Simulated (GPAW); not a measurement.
## STM contrast on 1T-TaSSe monolayer

Aim: Tersoff-Hamann images of 1T-TaSSe monolayer at several biases.

Method: GPAW, PAW setups; layer in a repeated cell with vacuum, relaxation of atoms and in-plane cell, in the first sound run; inputs show where later runs differ, in GPAW 26.7.0.

## 1. The starting structure

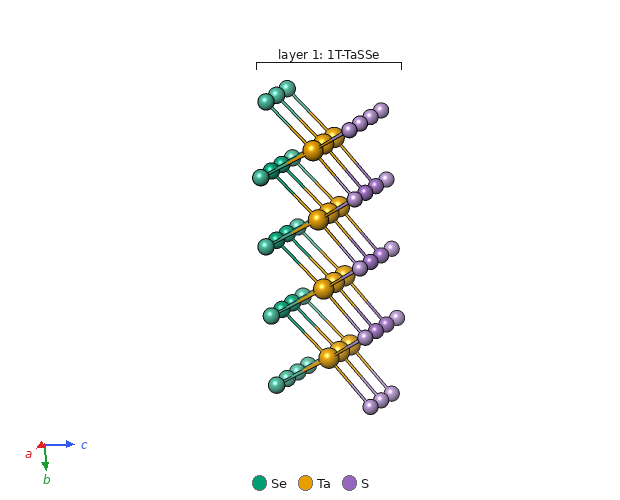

Start, viewed from the side, with the c axis across the page; selenium teal, tantalum orange, sulfur purple. 2×3×1 cells are drawn. Some periodic images of atoms are drawn too.

The cell holds 3 atoms: 1 Se, 1 Ta and 1 S. Its edges and angles: a = 3.405 Å, b = 3.405 Å, c = 19.625 Å, α = 90.0°, β = 90.0°, γ = 120.0°. Vacuum lies along c.

Coordinates:

```cif
data_structure
_symmetry_space_group_name_H-M 'P 1'
_symmetry_Int_Tables_number 1
_cell_length_a 3.4050
_cell_length_b 3.4050
_cell_length_c 19.6245
_cell_angle_alpha 90.000
_cell_angle_beta 90.000
_cell_angle_gamma 120.000
_cell_volume 197.04
loop_
_atom_site_label
_atom_site_type_symbol
_atom_site_fract_x
_atom_site_fract_y
_atom_site_fract_z
_atom_site_occupancy
Se1 Se 0.66667 0.33333 0.40765 1
Ta2 Ta 0.00000 0.00000 0.50564 1
S3 S 0.33333 0.66667 0.59235 1
```

## 2. Relaxing the atoms

Forces are removed first; all later runs use this geometry.

Input file run.py:

```python
import json
import numpy as np
from ase import Atoms
from ase.filters import FrechetCellFilter
from ase.optimize import BFGS
from gpaw import GPAW, PW

slab = Atoms(
    ['Se', 'Ta', 'S'],
    positions=[
        [1.70250, 0.98294, 8.00000],
        [0.00000, 0.00000, 9.92297],
        [-0.00000, 1.96588, 11.62454]],
    cell=[[3.405, 0.0, 0.0], [-1.7025, 2.94882, 0.0], [0.0, 0.0, 19.6245]],
    pbc=[True, True, True])

slab.calc = GPAW(mode=PW(600), xc='PBE', kpts={'size': (9, 9, 1), 'gamma': True},
                 occupations={'name': 'fermi-dirac', 'width': 0.05}, nbands='160%',
                 convergence={'density': 1e-05}, maxiter=200,
                 symmetry={'tolerance': 1e-3}, txt='slab.txt')
result = {}
# The in-plane cell is free; stress needs a cell that repeats along all three vectors
path = []
opt = BFGS(FrechetCellFilter(slab, mask=[1, 1, 0, 0, 0, 1]), maxstep=0.2)
opt.attach(lambda: path.append((slab.get_potential_energy(), slab.positions.tolist(), slab.get_forces().tolist())))
result['relaxed'] = bool(opt.run(fmax=0.02, steps=45))
result['path'] = path
result['cell'] = slab.cell.tolist()
print('in-plane lattice', slab.cell.cellpar().round(4)[[0, 1, 5]])
energy = slab.get_potential_energy()
fermi = slab.calc.get_fermi_level()
v = slab.calc.get_electrostatic_potential().mean((0, 1)) - fermi
n = slab.calc.get_pseudo_density().mean((0, 1))
L = slab.cell[2, 2]
z = np.arange(len(v)) * L / len(v)
low, high = slab.positions[:, 2].min(), slab.positions[:, 2].max()
below, above = np.interp([low - 5.8, high + 5.8], z, v)
slopes = [np.interp(x, z, np.gradient(v, z)) for x in (low - 5.8, high + 5.8)]
eps = np.array([[slab.calc.get_eigenvalues(k, s) for k in range(len(slab.calc.get_ibz_k_points()))]
                for s in range(slab.calc.get_number_of_spins())]) - fermi
top, bottom = eps[eps < 0].max(), eps[eps > 0].min()
dipole = slab.get_dipole_moment()[2]
print(f'energy {energy:.4f} eV, Fermi level {fermi:.4f} eV, dipole {dipole:.5f} e A')
print(f'potential 5.8 A off the faces, from the Fermi level: lower {below:.4f} eV, upper {above:.4f} eV')
print(f'slope of the potential there: lower {slopes[0]:.5f}, upper {slopes[1]:.5f} eV/A')
print(f'nearest levels on the mesh: {top:.4f} and {bottom:.4f} eV')
print('magnetic moment', round(slab.get_magnetic_moment(), 3))
result.update(energy=energy, fermi=fermi, dipole=dipole, below=below, above=above, slopes=slopes, edges=[top, bottom],
              z=z.tolist(), v=v.tolist(), n=n.tolist(), positions=slab.positions.tolist(),
              forces=slab.get_forces(apply_constraint=False).tolist(), moments=slab.get_magnetic_moments().tolist())
json.dump(result, open('result.json', 'w'))
```

Command:

```
OMP_NUM_THREADS=1 OPENBLAS_NUM_THREADS=1 python run.py
```

The log of the run:

```text
Step          Energy          fmax
BFGS:    0      -19.671665        2.362470
BFGS:    1      -19.835165        1.970210
BFGS:    2      -20.107616        0.968384
BFGS:    3      -20.142025        0.441074
BFGS:    4      -20.151526        0.418500
BFGS:    5      -20.194018        0.232880
BFGS:    6      -20.195819        0.103719
BFGS:    7      -20.196045        0.045438
BFGS:    8      -20.196119        0.001748
in-plane lattice [  3.4413   3.4413 120.    ]
energy -20.1886 eV, Fermi level -0.9862 eV, dipole -0.02910 e A
potential 5.8 A off the faces, from the Fermi level: lower 4.8551 eV, upper 4.9819 eV
slope of the potential there: lower -0.02621, upper -0.02621 eV/A
nearest levels on the mesh: -0.1580 and 0.0232 eV
magnetic moment 0.0
```

Wall time 4.1 min (1 thread of Arm Neoverse V1, shared host); peak memory 0.32 GiB.

This step gave:

- dipole along the normal: -0.02910 e·Å
- levels nearest the Fermi level on the mesh: -0.1580, 0.02317 eV from the Fermi level

Electrostatic potential energy of an electron (without an applied field's), less the Fermi level, planar mean against z:

| z (Å) | electrostatic potential energy of an electron (without an applied field's), less the Fermi level, planar mean (eV) |
| --- | --- |
| 0 | 4.92 |
| 1 | 4.89 |
| 2 | 4.87 |
| 3 | 4.84 |
| 4 | 4.81 |
| 5 | 4.78 |
| 6 | 4.70 |
| 7 | 3.49 |
| 8 | -14.4 |
| 9 | -5.31 |
| 10 | -19.7 |
| 11 | -9.05 |
| 12 | -1.34 |
| 13 | 4.82 |
| 14 | 5.05 |
| 15 | 5.04 |
| 16 | 5.01 |
| 17 | 4.99 |
| 18 | 4.96 |
| 19 | 4.93 |

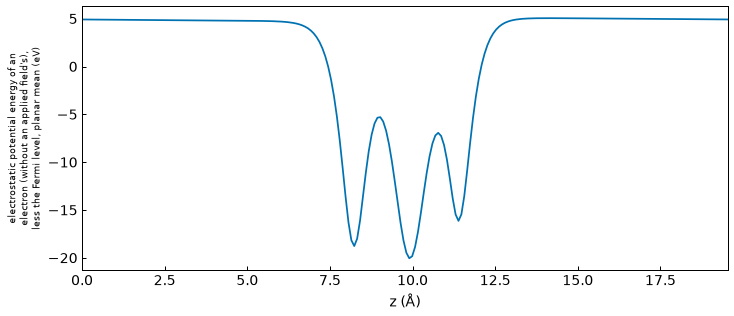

Electrostatic potential energy of an electron (without an applied field's), less the Fermi level, planar mean against z.

The pseudo valence density, planar mean by z:

| z (Å) | pseudo valence density, planar mean (e/Å³) |
| --- | --- |
| 4 | 7.6e-6 |
| 6 | 0.00307 |
| 8 | 0.294 |
| 10 | 1.11 |
| 12 | 0.271 |
| 14 | 6.3e-4 |
| 16 | 1.3e-6 |

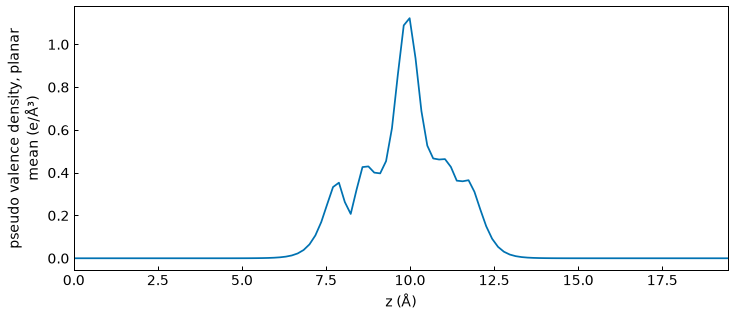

Pseudo valence density, planar mean against z.

The relaxation lowered the energy of the cell by 0.527 eV (energies extrapolated to zero smearing; the optimiser's log prints free energies). The largest force left on a free atom is 0.0017 eV/Å.

## 3. The slab's potential

With the geometry fixed, the planar mean of the potential gives the vacuum level on each side.

This step: GPAW, PAW setups; slab in vacuum (GPAW 26.7.0).

The cell differs from the one that the last finished run ended in (c 19.625 → 19.186 Å).

Input file run.py:

```python
import json
import numpy as np
from ase import Atoms
from ase.dft.stm import STM
from gpaw import GPAW, PW

slab = Atoms(
    ['Se', 'Ta', 'S'],
    positions=[
        [1.72066, 0.99342, 8.00000],
        [0.00000, -0.00000, 9.69884],
        [0.00000, 1.98684, 11.18643]],
    cell=[[3.44131, 0.0, 0.0], [-1.72066, 2.98027, 0.0], [0.0, 0.0, 19.1864]],
    pbc=[True, True, False])

slab.calc = GPAW(mode=PW(400), xc='PBE', kpts={'size': (9, 9, 1), 'gamma': True},
                 occupations={'name': 'fermi-dirac', 'width': 0.05}, nbands='160%',
                 convergence={'density': 1e-05}, maxiter=200,
                 poissonsolver={'dipolelayer': 'xy'},
                 symmetry={'tolerance': 1e-3}, txt='slab.txt')
result = {}
energy = slab.get_potential_energy()
fermi = slab.calc.get_fermi_level()
v = slab.calc.get_electrostatic_potential().mean((0, 1)) - fermi
n = slab.calc.get_pseudo_density().mean((0, 1))
L = slab.cell[2, 2]
z = np.arange(len(v)) * L / len(v)
low, high = slab.positions[:, 2].min(), slab.positions[:, 2].max()
below, above = np.interp([low - 5.8, high + 5.8], z, v)
slopes = [np.interp(x, z, np.gradient(v, z)) for x in (low - 5.8, high + 5.8)]
eps = np.array([[slab.calc.get_eigenvalues(k, s) for k in range(len(slab.calc.get_ibz_k_points()))]
                for s in range(slab.calc.get_number_of_spins())]) - fermi
top, bottom = eps[eps < 0].max(), eps[eps > 0].min()
dipole = slab.get_dipole_moment()[2]
print(f'energy {energy:.4f} eV, Fermi level {fermi:.4f} eV, dipole {dipole:.5f} e A')
print(f'potential 5.8 A off the faces, from the Fermi level: lower {below:.4f} eV, upper {above:.4f} eV')
print(f'slope of the potential there: lower {slopes[0]:.5f}, upper {slopes[1]:.5f} eV/A')
print(f'nearest levels on the mesh: {top:.4f} and {bottom:.4f} eV')
print('magnetic moment', round(slab.get_magnetic_moment(), 3))
result.update(energy=energy, fermi=fermi, dipole=dipole, below=below, above=above, slopes=slopes, edges=[top, bottom],
              z=z.tolist(), v=v.tolist(), n=n.tolist(), positions=slab.positions.tolist(),
              forces=slab.get_forces(apply_constraint=False).tolist(), moments=slab.get_magnetic_moments().tolist())

# Images need the states of the whole zone, up to time reversal
slab.calc = slab.calc.fixed_density(symmetry={'point_group': False}, txt='states.txt', nbands='250%',
                                    convergence={'bands': 'CBM+1.8'})
stm = STM(slab)
result['stm'] = []
for bias in [-2.0, -1.0, 1.5]:
    height = high + 3.0
    current = stm.get_averaged_current(bias, height)
    x, y, h = stm.scan(bias, current)
    i, f = divmod(height / L * stm.ldos.shape[2], 1)
    I = abs((1 - f) * stm.ldos[:, :, int(i)] + f * stm.ldos[:, :, int(i) + 1])
    print(f'bias {bias} V: mean current at 3.0 A {current:.4e}, corrugation {np.ptp(h):.4f} A')
    result['stm'].append(dict(bias=bias, current=current, h=(h - high).tolist(), I=I.tolist()))
json.dump(result, open('result.json', 'w'))
```

The log of the run:

```text
energy -20.1592 eV, Fermi level -0.8987 eV, dipole -0.02136 e A
potential 5.8 A off the faces, from the Fermi level: lower 4.7327 eV, upper 5.1107 eV
slope of the potential there: lower 0.00000, upper 0.00002 eV/A
nearest levels on the mesh: -0.1580 and 0.0231 eV
magnetic moment 0.0
bias -2.0 V: mean current at 3.0 A 2.2759e-05, corrugation 0.6691 A
bias -1.0 V: mean current at 3.0 A 1.4286e-05, corrugation 0.7979 A
bias 1.5 V: mean current at 3.0 A 9.1238e-05, corrugation 0.2921 A
```

The job ended after 66 s (1 thread; peak memory 0.32 GiB).

This step gave:

```
dipole along the normal                    : -0.02136 e·Å
levels nearest the Fermi level on the mesh : -0.1580, 0.02312 eV from the Fermi level
upper work function                        : 5.111 eV
lower work function                        : 4.733 eV
corrugation -2                             : 0.6691 Å
corrugation -1                             : 0.7979 Å
corrugation 1.5                            : 0.2921 Å
```

Table of electrostatic potential energy of an electron (without an applied field's), less the Fermi level, planar mean by z:

| z (Å) | electrostatic potential energy of an electron (without an applied field's), less the Fermi level, planar mean (eV) |
| --- | --- |
| 0 | 4.92 |
| 2 | 4.73 |
| 4 | 4.73 |
| 6 | 4.61 |
| 8 | -18.7 |
| 10 | -16.0 |
| 12 | 1.78 |
| 14 | 5.10 |
| 16 | 5.11 |
| 18 | 5.11 |

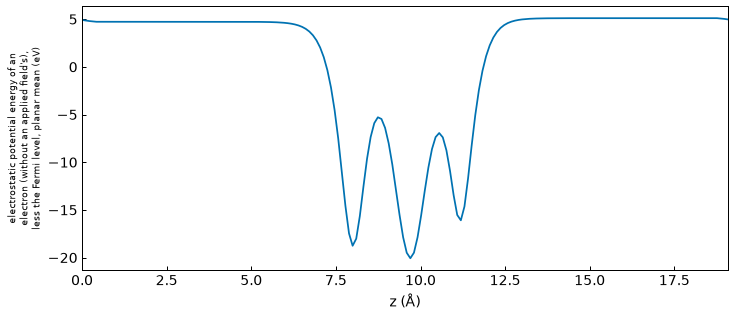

Electrostatic potential energy of an electron (without an applied field's), less the Fermi level, planar mean, plotted against z.

The pseudo valence density, planar mean by z:

| z (Å) | pseudo valence density, planar mean (e/Å³) |
| --- | --- |
| 4 | 1.4e-5 |
| 6 | 0.00609 |
| 8 | 0.242 |
| 10 | 0.847 |
| 12 | 0.171 |
| 14 | 3.2e-4 |
| 16 | 0 |

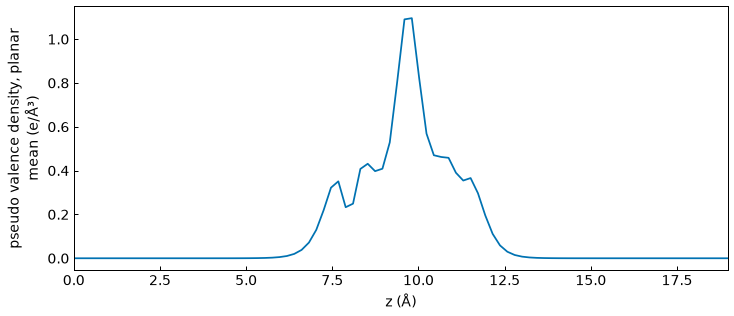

Pseudo valence density, planar mean, plotted against z.

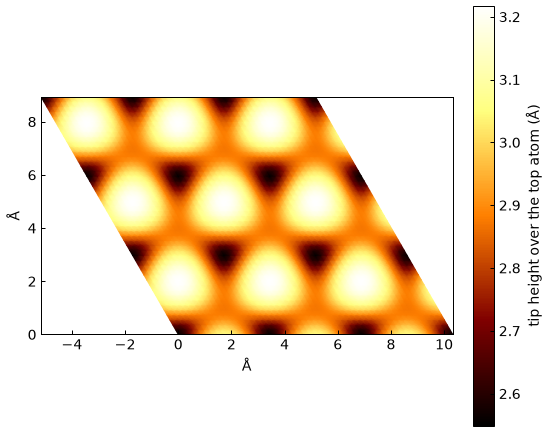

Tip height over the top atom over a1 and a2. Sample bias -2 V, constant current at the mean current 3.0 Å over the top atom. The cell is repeated, with its origin at the lower left corner.

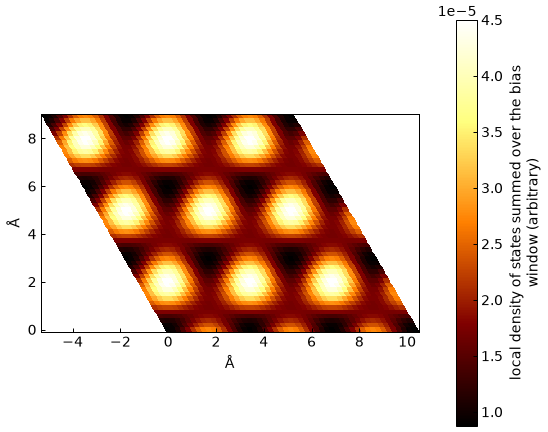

Local density of states summed over the bias window over a1 and a2. Sample bias -2 V, constant height 3.0 Å over the top atom. The cell is repeated, with its origin at the lower left corner.

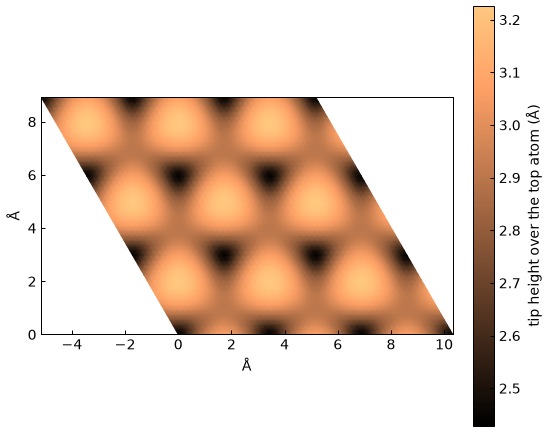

Tip height over the top atom over a1 and a2. Sample bias -1 V, constant current at the mean current 3.0 Å over the top atom. The cell is repeated, with its origin at the lower left corner.

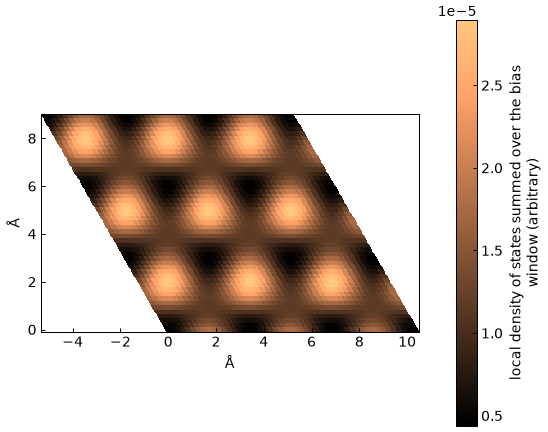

Local density of states summed over the bias window over a1 and a2. Sample bias -1 V, constant height 3.0 Å over the top atom. The cell is repeated, with its origin at the lower left corner.

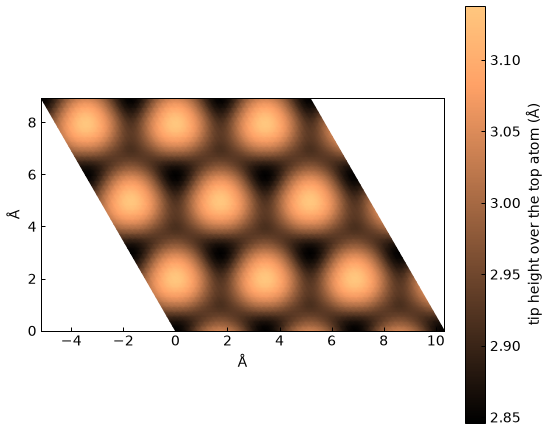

Tip height over the top atom over a1 and a2. Sample bias 1.5 V, constant current at the mean current 3.0 Å over the top atom. The cell is repeated, with its origin at the lower left corner.

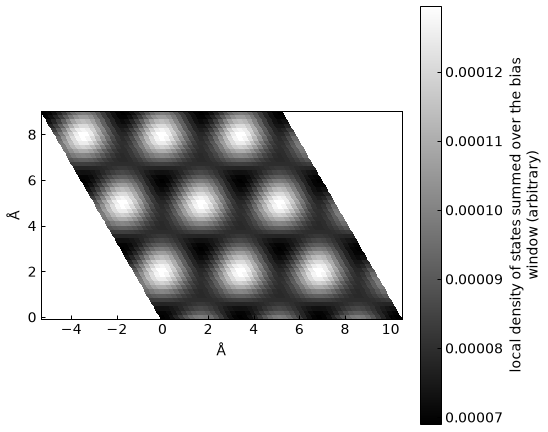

Local density of states summed over the bias window over a1 and a2. Sample bias 1.5 V, constant height 3.0 Å over the top atom. The cell is repeated, with its origin at the lower left corner.

The potential is flat to 2.4e-5 eV/Å where it is read, so the vacuum is wide enough.

## 4. A changed run

One more run, with changed settings.

Edit run.py of step 3 so:

```diff
@@ -3,3 +3,2 @@
 from ase import Atoms
-from ase.dft.stm import STM
 from gpaw import GPAW, PW
@@ -17,3 +16,3 @@
                  occupations={'name': 'fermi-dirac', 'width': 0.05}, nbands='160%',
-                 convergence={'density': 1e-05}, maxiter=200,
+                 convergence={'density': 1e-05}, maxiter=3,
                  poissonsolver={'dipolelayer': 'xy'},
@@ -42,16 +41,2 @@
               forces=slab.get_forces(apply_constraint=False).tolist(), moments=slab.get_magnetic_moments().tolist())
-
-# Images need the states of the whole zone, up to time reversal
-slab.calc = slab.calc.fixed_density(symmetry={'point_group': False}, txt='states.txt', nbands='250%',
-                                    convergence={'bands': 'CBM+1.8'})
-stm = STM(slab)
-result['stm'] = []
-for bias in [-2.0, -1.0, 1.5]:
-    height = high + 3.0
-    current = stm.get_averaged_current(bias, height)
-    x, y, h = stm.scan(bias, current)
-    i, f = divmod(height / L * stm.ldos.shape[2], 1)
-    I = abs((1 - f) * stm.ldos[:, :, int(i)] + f * stm.ldos[:, :, int(i) + 1])
-    print(f'bias {bias} V: mean current at 3.0 A {current:.4e}, corrugation {np.ptp(h):.4f} A')
-    result['stm'].append(dict(bias=bias, current=current, h=(h - high).tolist(), I=I.tolist()))
 json.dump(result, open('result.json', 'w'))
```

The log of the run:

```text
gpaw.KohnShamConvergenceError
```

It took 5 s on 1 thread; peak memory 0.18 GiB.

The run stopped without converging, so none of its numbers is a property of the system.

The fault put into the input: too few SCF iterations (maxiter = 3).

## 5. Summary of results

```
work function, upper and lower face : 5.111 and 4.733 eV
dipole along the normal             : -0.0214 e Å
corrugation at -2 V                 : 0.669 Å
corrugation at -1 V                 : 0.798 Å
corrugation at 1.5 V                : 0.292 Å
```

In words: The corrugation at constant current is largest at -1 V, where the tip height varies by 0.80 Å over the cell. Negative sample bias images filled states, positive bias empty ones. The two faces differ by 0.38 eV, the step that the slab's dipole makes (e p/(ε0 A) gives 0.38 eV), so the dipole layer is needed. The images are of Tersoff-Hamann type: an s-wave tip, no tip-sample forces, heights closer than in a microscope. The relaxation of atoms and cell ran in a fully periodic cell without the dipole layer, so the atoms of this polar layer felt a small spurious field. The cell holds an odd number of electrons, so without spin polarisation it must come out metallic and without a moment, whatever its true state. The layer's cell and atoms come from the relaxation; spin-orbit coupling and temperature are left out.

[Logs are printed without paths, hosts, clocks, repeated set-up lines and the standing remarks that a program may print on its own settings, such as how far it seeks lower states.]

[Hosts, paths, dates, database ids (printed as entryN), source tags and the programs' standing remarks are cut or masked in the printed files.]
